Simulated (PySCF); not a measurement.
# C2H5F3NSi (SMILES C[Si](N)C(F)(F)F) (doublet): what the fields show

```
atom    x (Å)    y (Å)    z (Å)
   C   0.3670   1.7272  -0.2006
  Si   0.1483  -0.0739  -0.7563
   N   1.4026  -1.0756  -0.1314
   C  -1.3871  -0.8200   0.2100
   F  -1.4728  -2.1615   0.0742
   F  -1.3336  -0.5865   1.5407
   F  -2.5707  -0.3245  -0.2027
   H  -0.5086   2.3240  -0.4378
   H   0.5233   1.7657   0.8762
   H   1.2238   2.1849  -0.6836
   H   1.2409  -2.0554   0.0443
   H   2.3681  -0.9051  -0.3591
```

Geometry: GFN2-xTB.

The calculation used UKS B3LYP, pcH-1 on C F H N Si, non-relativistic, mean-field spin-orbit, GIAO in PySCF 2.14.0, density-fitted response routines.

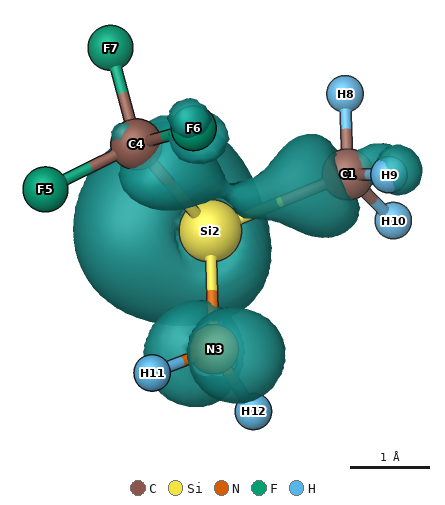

Figure 1. Isosurface of the spin density at +0.02 e/Å³ (teal), seen at an oblique angle.

Which atoms carry the spin?

Answer. The unpaired spin (1 electron) lies mostly on Si2 (about 0.7), N3 (about 0.1) and C1 (about 0.1), in electrons by Hirshfeld's partition.

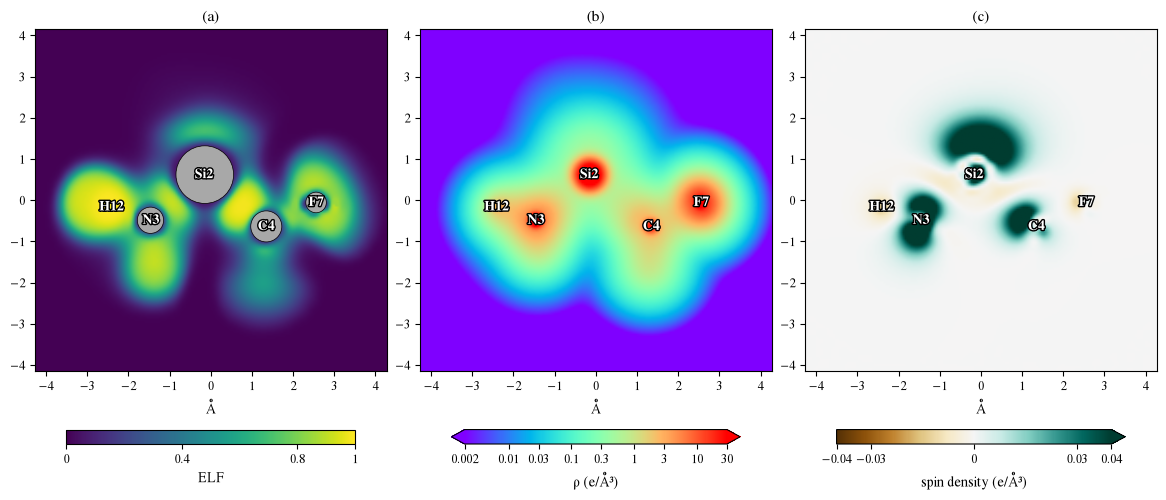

Figure 2. (a) ELF; (b) electron density; (c) spin density on the plane of atoms Si2, N3 and H12. Grey discs cover the atomic cores in the ELF map.

Read the bonding off the picture.

Answer. The section cuts through Si, N, C, F and H sites. C–F (1.35 Å): ρ at the midpoint is about 2.3 e/Å³, with its minimum of 1.8 e/Å³ about 0.5 Å from C; the ELF peaks at about 0.85 between the atoms: a polar covalent bond. Si–N (1.72 Å): the density is about 1.1 e/Å³ at the midpoint; the ELF peaks at about 0.90 between the atoms (a shared but strongly polarised pair). N–H (1.01 Å): ρ is about 2.8 e/Å³ halfway; the ELF climbs to about 1 towards the hydrogen, as it does in any bond to H: an ordinary covalent bond to hydrogen. C–Si (1.96 Å): ρ is about 0.9 e/Å³ halfway; the ELF peaks at about 1 between the atoms: localised, covalent bonding. The ELF also peaks beside F7, away from the bonds: non-bonding electrons, paired or unpaired.

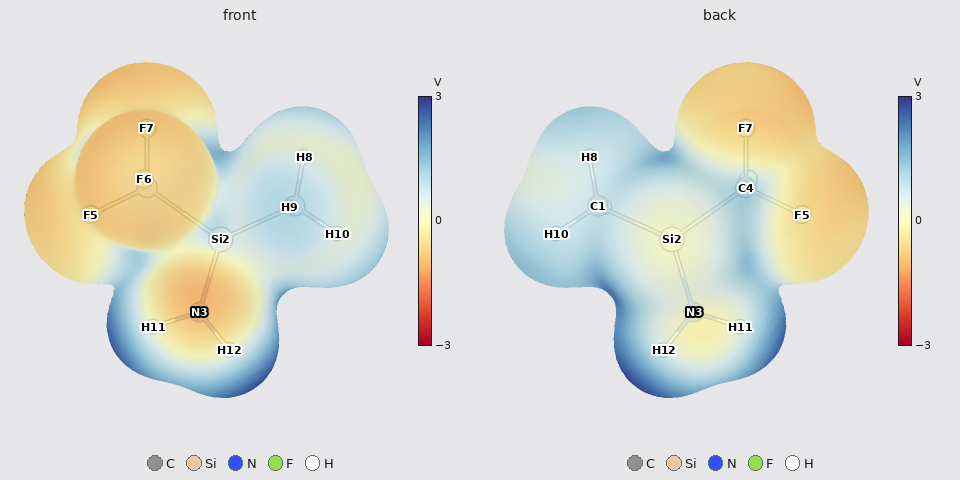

Figure 3. The molecular electrostatic potential painted on the density surface at 0.004 e/bohr³, seen from the front and from behind; red is negative and blue positive.

Describe the electrostatic potential map.

Answer. The most negative region (about −1.0 V, or −23 kcal/mol for a unit charge) lies over N3, the most positive (about +2.7 V, or +62 kcal/mol for a unit charge) over H12. N3 is a likely acceptor of a hydrogen bond.

The PySCF run behind this (12 atoms in its input) took 60 s on one thread of Arm Neoverse V2, with a peak memory of 0.89 GiB. The host was shared with other jobs.
